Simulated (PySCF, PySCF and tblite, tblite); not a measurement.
**C5H11N: a path driven as ring inversion, and NMR exchange**

Aim: the barrier and rate of ring inversion in C5H11N (`CN1CCCC1`), and what it does to NMR lines.

Programs: PySCF 2.14.0 with density-fitted response routines of our own, and tblite 0.8.0. All values are computed, except where a source is named. Atoms count from 0 throughout.

## 1. The starting structure

17 atoms, charge 0, multiplicity 1; geometry from: force field or distance geometry start.

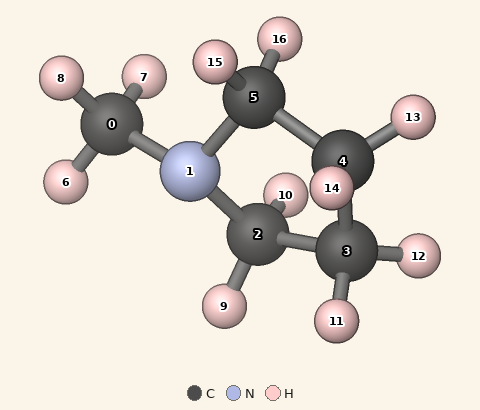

The starting geometry (carbon dark grey, nitrogen light blue, hydrogen pink), atoms numbered.

## 2. GFN2-xTB relaxation, start minimum

The job: settings as JSON, then the geometry in Å.

```
{"job": {"xc": "GFN2-xTB", "basis": "xTB", "kind": "relax"}, "charge": 0, "multiplicity": 1}
C      2.081500    -0.259700    -0.300700
N      0.717800    -0.196100     0.230700
C      0.138900     1.127800     0.127500
C     -1.349500     0.876500     0.361300
C     -1.565900    -0.592200    -0.010800
C     -0.204100    -1.090100    -0.469000
H      2.734500     0.421000     0.251300
H      2.118700     0.023800    -1.355500
H      2.489400    -1.269600    -0.191700
H      0.537700     1.831500     0.860900
H      0.266200     1.550500    -0.881700
H     -1.603100     1.009200     1.429200
H     -1.984400     1.544200    -0.208900
H     -2.306100    -0.693300    -0.816000
H     -1.923700    -1.147700     0.852800
H     -0.049000    -2.138800    -0.187500
H     -0.105800    -0.984800    -1.552200
```

Command:

```
$ OMP_NUM_THREADS=1 python ens_run.py task.json out
```

The driver reads the study from task.json and runs its stages one after another.

What it wrote:

```text
step      E/eV     max force
  0    -523.52124    1.059
  1    -523.55495    0.304
  2    -523.56188    0.264
  3    -523.57104    0.202
  4    -523.57478    0.170
  5    -523.57799    0.103
  6    -523.57962    0.099
  7    -523.58078    0.068
  8    -523.58129    0.050
  9    -523.58150    0.035
 10    -523.58163    0.029
 11    -523.58176    0.025
 12    -523.58188    0.029
 13    -523.58196    0.026
 14    -523.58203    0.021
 15    -523.58208    0.022
 16    -523.58213    0.021
 17    -523.58218    0.019
 18    -523.58223    0.021
 19    -523.58229    0.020
 20    -523.58235    0.022
 21    -523.58241    0.017
 22    -523.58246    0.017
 23    -523.58249    0.015
 24    -523.58251    0.009
 25    -523.58252    0.008
 26    -523.58254    0.014
 27    -523.58256    0.022
 28    -523.58260    0.027
 29    -523.58266    0.021
 30    -523.58271    0.018
 31    -523.58276    0.016
 32    -523.58280    0.021
 33    -523.58283    0.017
 34    -523.58285    0.009
 35    -523.58286    0.009
 36    -523.58287    0.008
 37    -523.58288    0.008
 38    -523.58288    0.004
 39    -523.58289    0.003
 40    -523.58289    0.002
```

The energy fell by 0.062 eV, and the atoms moved 0.04 Å (root mean square).

## 3. Relaxed scan, ring torsion 1 driven

The job: settings as JSON, then the geometry in Å.

```
{"job": {"xc": "GFN2-xTB", "basis": "xTB", "coordinate": [["t", [1, 2, 3, 4], 1.0]], "kind": "drive"}, "charge": 0, "multiplicity": 1}
C      2.073839    -0.259318    -0.286763
N      0.722790    -0.190074     0.206958
C      0.122332     1.126516     0.105110
C     -1.362362     0.876937     0.382357
C     -1.580900    -0.596473    -0.010327
C     -0.202967    -1.072509    -0.477624
H      2.699393     0.420241     0.290803
H      2.152395     0.011833    -1.353860
H      2.448520    -1.274111    -0.158052
H      0.581101     1.803010     0.828403
H      0.258249     1.554307    -0.905368
H     -1.579270     1.025442     1.438871
H     -1.992450     1.553745    -0.192581
H     -2.325873    -0.706463    -0.796811
H     -1.908575    -1.175387     0.851472
H      0.001560    -2.110053    -0.207571
H     -0.114782    -0.975614    -1.575503
```

What it wrote:

```text
point  coordinate     E/eV
  0    -12.600     -523.58062
  1     -0.100     -523.57820
  2     12.500     -523.57080
  3     25.000     -523.55916
```

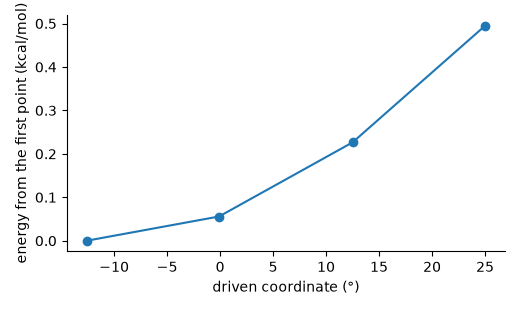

Energy along the scan.

## 4. Relaxed scan, ring torsion 4 driven

The job: settings as JSON, then the geometry in Å.

```
{"job": {"xc": "GFN2-xTB", "basis": "xTB", "coordinate": [["t", [4, 5, 1, 2], 1.0]], "kind": "drive"}, "charge": 0, "multiplicity": 1}
C      2.071880    -0.264619    -0.284452
N      0.719595    -0.193313     0.205641
C      0.123901     1.125786     0.107356
C     -1.363643     0.880893     0.374478
C     -1.583947    -0.592912    -0.015315
C     -0.207358    -1.069684    -0.485045
H      2.697780     0.410588     0.297804
H      2.154557     0.010451    -1.350204
H      2.443296    -1.280933    -0.158906
H      0.580762     1.797052     0.836776
H      0.267212     1.558233    -0.900087
H     -1.588808     1.033864     1.428535
H     -1.987175     1.557699    -0.207567
H     -2.331262    -0.704226    -0.799290
H     -1.908977    -1.170414     0.848431
H     -0.005574    -2.109336    -0.221180
H     -0.118454    -0.965996    -1.582278
```

What it wrote:

```text
point  coordinate     E/eV
  0    -28.400     -523.57964
  1    -14.300     -523.57155
  2     -0.300     -523.55945
  3     13.800     -523.54283
  4     28.100     -523.53191
  5     41.900     -523.56229
```

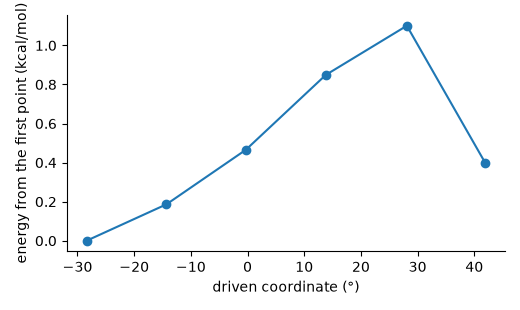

Energy along the scan.

## 5. Nudged elastic band, leg 1

The job: settings as JSON, then the geometry in Å.

```
{"job": {"xc": "GFN2-xTB", "basis": "xTB", "kind": "neb"}, "charge": 0, "multiplicity": 1}
C      2.073839    -0.259318    -0.286763
N      0.722790    -0.190074     0.206958
C      0.122332     1.126516     0.105110
C     -1.362362     0.876937     0.382357
C     -1.580900    -0.596473    -0.010327
C     -0.202967    -1.072509    -0.477624
H      2.699393     0.420241     0.290803
H      2.152395     0.011833    -1.353860
H      2.448520    -1.274111    -0.158052
H      0.581101     1.803010     0.828403
H      0.258249     1.554307    -0.905368
H     -1.579270     1.025442     1.438871
H     -1.992450     1.553745    -0.192581
H     -2.325873    -0.706463    -0.796811
H     -1.908575    -1.175387     0.851472
H      0.001560    -2.110053    -0.207571
H     -0.114782    -0.975614    -1.575503
```

What it wrote:

```text
image   E - E0 / eV
  0       0.0000
  1       0.0206
  2       0.0019
  3       0.0047
  4       0.0278
  5       0.0502
  6       0.0147
```

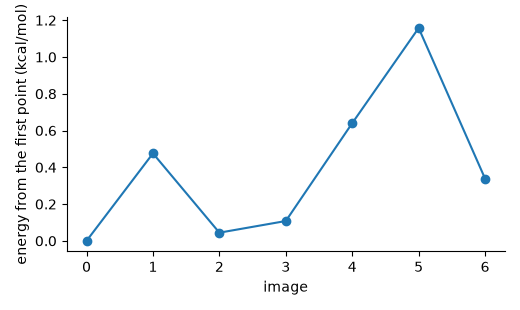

Energy along the band.

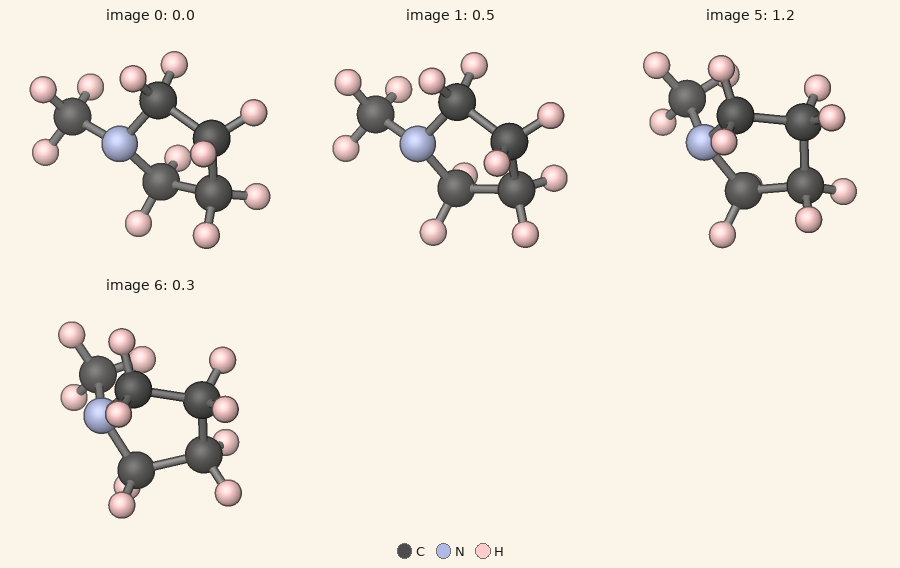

Images along the band, with energies in kcal/mol.

## 6. Saddle search, leg 1

The job: settings as JSON, then the geometry in Å.

```
{"job": {"xc": "GFN2-xTB", "basis": "xTB", "kind": "saddle"}, "charge": 0, "multiplicity": 1}
C      1.797373    -0.121600    -0.739537
N      0.904908    -0.187786     0.398146
C      0.192583     1.068516     0.650161
C     -1.314083     0.811183     0.441869
C     -1.350014    -0.518882    -0.306297
C     -0.118271    -1.219158     0.273250
H      2.544333     0.650134    -0.554923
H      1.289808     0.104106    -1.689981
H      2.312655    -1.076031    -0.838873
H      0.395438     1.390050     1.675680
H      0.553569     1.849160    -0.024603
H     -1.815201     0.707834     1.405219
H     -1.793178     1.618244    -0.108701
H     -1.218139    -0.358732    -1.378323
H     -2.270951    -1.074886    -0.147582
H     -0.345901    -1.591102     1.278530
H      0.235073    -2.051051    -0.334036
```

What it wrote:

```text
step      E/eV     max force
  0    -523.53269   0.0328
  1    -523.53225   0.0521
  2    -523.53251   0.0410
  3    -523.53251   0.0137
  4    -523.53243   0.0124
  5    -523.53245   0.0014
lowest wavenumbers (cm-1): -63.2 197.9 222.8 372.8 415.0 579.2
```

Point group C1; 1 imaginary mode, 63i cm⁻¹, carried by C0, C2, C3, H10. Steps downhill from it reached both ends.

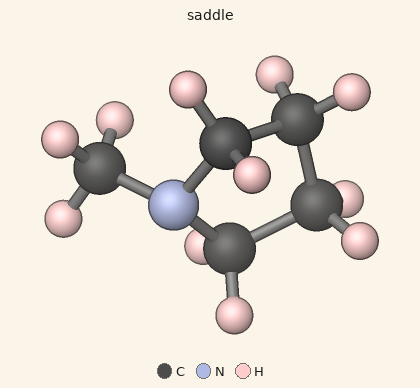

The saddle point.

## 7. Shieldings, start: CAM-B3LYP/pcSseg-1

The job: settings as JSON, then the geometry in Å.

```
{"job": {"kind": "nmr", "xc": "CAM-B3LYP", "basis": "pcSseg-1", "pop": false}, "charge": 0, "multiplicity": 1}
C      2.073839    -0.259318    -0.286763
N      0.722790    -0.190074     0.206958
C      0.122332     1.126516     0.105110
C     -1.362362     0.876937     0.382357
C     -1.580900    -0.596473    -0.010327
C     -0.202967    -1.072509    -0.477624
H      2.699393     0.420241     0.290803
H      2.152395     0.011833    -1.353860
H      2.448520    -1.274111    -0.158052
H      0.581101     1.803010     0.828403
H      0.258249     1.554307    -0.905368
H     -1.579270     1.025442     1.438871
H     -1.992450     1.553745    -0.192581
H     -2.325873    -0.706463    -0.796811
H     -1.908575    -1.175387     0.851472
H      0.001560    -2.110053    -0.207571
H     -0.114782    -0.975614    -1.575503
```

What it wrote:

```text
coarse grid: 13312 points
cycle   1  E = -251.6441657929  dE =  8.619e-01  |g| = 2.950e-01  |ddm| = 3.509e+00
cycle   2  E = -251.6542357777  dE = -1.007e-02  |g| = 2.459e-01  |ddm| = 5.106e-01
cycle   3  E = -251.6676547661  dE = -1.342e-02  |g| = 5.266e-02  |ddm| = 2.531e-01
cycle   4  E = -251.6681603163  dE = -5.056e-04  |g| = 1.772e-02  |ddm| = 4.419e-02
cycle   5  E = -251.6682232198  dE = -6.290e-05  |g| = 4.636e-03  |ddm| = 1.545e-02
cycle   6  E = -251.6682278735  dE = -4.654e-06  |g| = 8.046e-04  |ddm| = 4.549e-03
final grid: 126128 points
cycle   7  E = -251.7189192008  dE = -3.185e-05  |g| = 4.601e-03  |ddm| = 1.661e-02
cycle   8  E = -251.7189199296  dE = -7.288e-07  |g| = 4.361e-03  |ddm| = 7.515e-03
cycle   9  E = -251.7189245770  dE = -4.647e-06  |g| = 2.776e-04  |ddm| = 3.598e-03
cycle  10  E = -251.7189245886  dE = -1.156e-08  |g| = 1.734e-04  |ddm| = 3.361e-04
cycle  11  E = -251.7189245946  dE = -6.003e-09  |g| = 2.858e-05  |ddm| = 1.275e-04
cycle  12  E = -251.7189245947  dE = -1.552e-10  |g| = 9.353e-06  |ddm| = 3.194e-05
converged SCF energy = -251.7189245947

GIAO shielding tensors (ppm)
atom      isotropic    diamagn.    paramagn.     s11        s22        s33       span
  0 C      141.501     244.042    -102.540    108.017    131.729    184.758     76.741
  1 N      205.910     324.260    -118.351    147.912    227.419    242.398     94.486
  2 C      125.107     247.075    -121.968     93.213    113.359    168.749     75.536
  3 C      158.280     247.468     -89.188    128.741    170.970    175.130     46.389
  4 C      158.315     247.503     -89.188    128.739    171.049    175.157     46.418
  5 C      125.130     247.068    -121.938     93.198    113.389    168.802     75.604
  6 H       29.138      29.391      -0.254     24.528     26.494     36.392     11.864
  7 H       30.123      29.672       0.451     26.711     27.534     36.124      9.413
  8 H       29.138      29.357      -0.219     24.528     26.494     36.392     11.864
  9 H       28.849      31.058      -2.209     24.665     26.863     35.018     10.352
 10 H       30.049      31.665      -1.616     25.508     29.484     35.156      9.648
 11 H       29.810      30.258      -0.448     24.745     27.717     36.967     12.222
 12 H       30.140      29.864       0.276     25.678     27.671     37.070     11.393
 13 H       30.141      29.828       0.313     25.676     27.676     37.070     11.394
 14 H       29.811      30.213      -0.402     24.746     27.717     36.969     12.223
 15 H       28.847      30.976      -2.129     24.663     26.863     35.016     10.353
 16 H       30.049      31.614      -1.566     25.503     29.489     35.154      9.651
```

Run time: 18 s. Hardware: 1 thread of INTEL XEON PLATINUM 8581C at 2.30GHz, shared host; peak memory 0.79 GiB.

In short: HOMO -7.49 eV, LUMO 2.26 eV; dipole 0.55 D.

## 8. Shieldings, saddle of leg 1: CAM-B3LYP/pcSseg-1

The job: settings as JSON, then the geometry in Å.

```
{"job": {"kind": "nmr", "xc": "CAM-B3LYP", "basis": "pcSseg-1", "pop": false}, "charge": 0, "multiplicity": 1}
C      1.821978    -0.128560    -0.714211
N      0.894193    -0.185723     0.394125
C      0.186079     1.078144     0.620884
C     -1.321804     0.807274     0.462186
C     -1.367372    -0.513121    -0.301868
C     -0.126494    -1.217970     0.250539
H      2.566084     0.640469    -0.508986
H      1.345038     0.095648    -1.681231
H      2.336250    -1.085695    -0.792984
H      0.418078     1.440967     1.626713
H      0.521603     1.834035    -0.095035
H     -1.787609     0.683730     1.440249
H     -1.827402     1.617488    -0.060302
H     -1.256603    -0.341500    -1.374169
H     -2.283870    -1.073870    -0.130860
H     -0.344581    -1.619054     1.246543
H      0.226430    -2.032262    -0.381591
```

What it wrote:

```text
coarse grid: 13312 points
cycle   1  E = -251.6363000891  dE =  8.488e-01  |g| = 2.987e-01  |ddm| = 3.467e+00
cycle   2  E = -251.6480139708  dE = -1.171e-02  |g| = 2.352e-01  |ddm| = 5.190e-01
cycle   3  E = -251.6602301434  dE = -1.222e-02  |g| = 5.409e-02  |ddm| = 2.494e-01
cycle   4  E = -251.6607750458  dE = -5.449e-04  |g| = 1.566e-02  |ddm| = 4.367e-02
cycle   5  E = -251.6608229272  dE = -4.788e-05  |g| = 5.612e-03  |ddm| = 1.656e-02
cycle   6  E = -251.6608297800  dE = -6.853e-06  |g| = 7.258e-04  |ddm| = 5.377e-03
final grid: 126128 points
cycle   7  E = -251.7122919784  dE = -3.372e-05  |g| = 4.623e-03  |ddm| = 1.703e-02
cycle   8  E = -251.7122927975  dE = -8.191e-07  |g| = 4.377e-03  |ddm| = 7.210e-03
cycle   9  E = -251.7122973738  dE = -4.576e-06  |g| = 2.086e-04  |ddm| = 3.302e-03
cycle  10  E = -251.7122973823  dE = -8.502e-09  |g| = 1.179e-04  |ddm| = 3.118e-04
cycle  11  E = -251.7122973855  dE = -3.141e-09  |g| = 2.639e-05  |ddm| = 1.158e-04
cycle  12  E = -251.7122973856  dE = -1.693e-10  |g| = 5.326e-06  |ddm| = 2.921e-05
converged SCF energy = -251.7122973856

GIAO shielding tensors (ppm)
atom      isotropic    diamagn.    paramagn.     s11        s22        s33       span
  0 C      136.715     244.928    -108.213    104.201    124.250    181.695     77.494
  1 N      227.338     324.212     -96.873    153.961    251.761    276.294    122.333
  2 C      127.583     245.049    -117.466     91.922    117.887    172.941     81.019
  3 C      154.760     248.901     -94.141    124.604    166.880    172.796     48.192
  4 C      159.245     247.987     -88.743    134.614    167.722    175.397     40.783
  5 C      125.197     245.838    -120.642     90.839    122.321    162.430     71.592
  6 H       29.385      29.539      -0.154     24.950     26.739     36.467     11.516
  7 H       29.505      30.807      -1.302     24.864     27.896     35.754     10.890
  8 H       29.363      29.575      -0.211     24.834     26.674     36.581     11.747
  9 H       28.373      30.012      -1.639     23.080     27.022     35.016     11.937
 10 H       29.508      31.592      -2.084     24.395     29.247     34.883     10.487
 11 H       30.172      30.803      -0.632     24.942     28.087     37.487     12.546
 12 H       29.894      30.240      -0.346     25.768     27.179     36.735     10.967
 13 H       30.238      31.392      -1.154     26.183     28.135     36.397     10.214
 14 H       30.498      30.042       0.457     25.994     27.495     38.006     12.011
 15 H       28.844      30.757      -1.913     23.175     27.221     36.136     12.961
 16 H       29.193      31.297      -2.104     24.803     28.172     34.605      9.803
```

Run time: 19 s. Hardware: 1 thread of INTEL XEON PLATINUM 8581C at 2.30GHz, shared host; peak memory 0.8 GiB.

In short: HOMO -7.20 eV, LUMO 2.19 eV; dipole 1.01 D.

## 9. Shieldings, end: CAM-B3LYP/pcSseg-1

The job: settings as JSON, then the geometry in Å.

```
{"job": {"kind": "nmr", "xc": "CAM-B3LYP", "basis": "pcSseg-1", "pop": false}, "charge": 0, "multiplicity": 1}
C      1.645487     0.019912    -0.959386
N      0.963369    -0.199830     0.300788
C      0.202291     0.956614     0.745461
C     -1.172912     0.887810     0.044823
C     -1.336036    -0.600094    -0.303138
C     -0.039717    -1.250060     0.229559
H      2.371268     0.821669    -0.828085
H      0.974652     0.286517    -1.787675
H      2.184703    -0.888010    -1.227322
H      0.072561     0.867492     1.828075
H      0.740122     1.880554     0.536677
H     -1.964994     1.247752     0.698525
H     -1.174128     1.503269    -0.854814
H     -1.420150    -0.743587    -1.380402
H     -2.215761    -1.038681     0.163841
H     -0.200222    -1.619486     1.246643
H      0.305673    -2.077728    -0.388625
```

What it wrote:

```text
coarse grid: 13312 points
cycle   1  E = -251.6377427145  dE =  8.457e-01  |g| = 2.964e-01  |ddm| = 3.503e+00
cycle   2  E = -251.6500266525  dE = -1.228e-02  |g| = 2.252e-01  |ddm| = 5.011e-01
cycle   3  E = -251.6612375115  dE = -1.121e-02  |g| = 5.512e-02  |ddm| = 2.380e-01
cycle   4  E = -251.6618119830  dE = -5.745e-04  |g| = 1.455e-02  |ddm| = 4.368e-02
cycle   5  E = -251.6618516252  dE = -3.964e-05  |g| = 6.042e-03  |ddm| = 1.654e-02
cycle   6  E = -251.6618594395  dE = -7.814e-06  |g| = 6.592e-04  |ddm| = 5.263e-03
final grid: 126128 points
cycle   7  E = -251.7132632452  dE = -3.302e-05  |g| = 4.616e-03  |ddm| = 1.795e-02
cycle   8  E = -251.7132639692  dE = -7.241e-07  |g| = 4.401e-03  |ddm| = 7.177e-03
cycle   9  E = -251.7132686079  dE = -4.639e-06  |g| = 2.005e-04  |ddm| = 3.337e-03
cycle  10  E = -251.7132686159  dE = -8.032e-09  |g| = 1.025e-04  |ddm| = 2.893e-04
cycle  11  E = -251.7132686183  dE = -2.320e-09  |g| = 2.655e-05  |ddm| = 1.005e-04
cycle  12  E = -251.7132686184  dE = -1.718e-10  |g| = 3.939e-06  |ddm| = 2.685e-05
converged SCF energy = -251.7132686184

GIAO shielding tensors (ppm)
atom      isotropic    diamagn.    paramagn.     s11        s22        s33       span
  0 C      140.534     246.060    -105.526    106.150    130.923    184.529     78.379
  1 N      209.794     322.726    -112.932    161.135    213.091    255.156     94.022
  2 C      126.678     246.323    -119.646     88.972    121.272    169.788     80.816
  3 C      161.311     248.593     -87.281    126.860    173.274    183.801     56.941
  4 C      161.313     248.611     -87.298    126.865    173.282    183.793     56.928
  5 C      126.697     246.342    -119.646     88.987    121.308    169.794     80.807
  6 H       29.465      29.885      -0.420     25.055     26.822     36.517     11.461
  7 H       29.523      31.246      -1.723     24.735     27.845     35.988     11.253
  8 H       29.463      29.862      -0.399     25.053     26.819     36.516     11.463
  9 H       28.976      30.817      -1.841     22.932     27.624     36.372     13.440
 10 H       29.100      31.248      -2.147     24.661     27.745     34.895     10.234
 11 H       30.282      30.307      -0.026     25.213     27.969     37.664     12.451
 12 H       29.879      31.033      -1.154     25.764     27.280     36.594     10.830
 13 H       29.878      31.000      -1.122     25.763     27.278     36.592     10.829
 14 H       30.280      30.272       0.009     25.212     27.967     37.662     12.451
 15 H       28.978      30.784      -1.805     22.933     27.626     36.376     13.443
 16 H       29.100      31.194      -2.093     24.660     27.746     34.896     10.236
```

Wall time 19 s (1 thread of INTEL XEON PLATINUM 8581C at 2.30GHz, shared host); peak memory 0.8 GiB.

Key values: HOMO -7.42 eV, LUMO 2.08 eV; dipole 0.96 D.

(Continued in part 2 of 2.)

Hardware for the timed runs behind this: one thread of Intel Xeon Platinum 8581C. The machines were shared with other jobs.
